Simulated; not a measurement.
# PtSeS: zone-centre modes as displacements

A single layer of PtSeS with a hexagonal cell, 2.5 Å from its lowest to its highest nuclei; a = 3.616 Å in the plane. The arrows show how the atoms move in three of the vibrations at the zone centre; half a period later all arrows turn round. Modes computed with PBEsol by linear response (a plane-wave cutoff of 420 eV and 9 × 9 × 1 k-points).

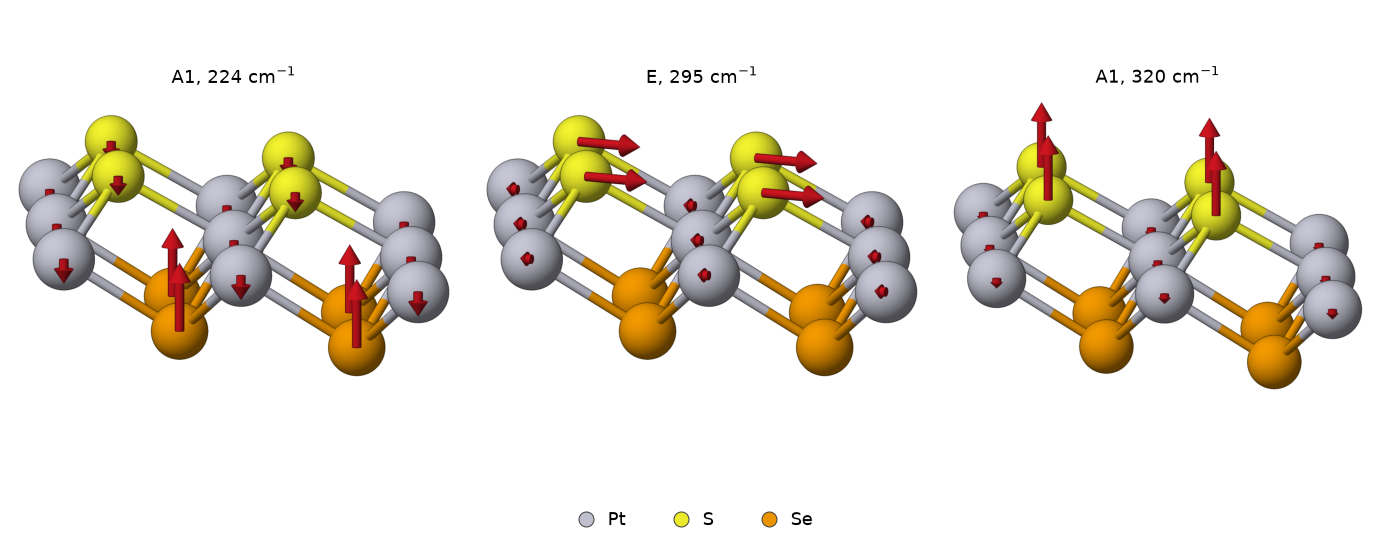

The A1 mode at 224 cm⁻¹: Se has 74 % of the kinetic energy. The E mode at 295 cm⁻¹ is twofold, so the motion can also point elsewhere; in it S has 81 % of the kinetic energy. The A1 mode at 320 cm⁻¹: S has 87 % of the kinetic energy.

Run time: 49 s on 4 threads of Arm Neoverse V2, shared host (DFPT phonons, PBEsol, PtSeS, 3 atoms, k-mesh 9×9×1, cutoff 420 eV).
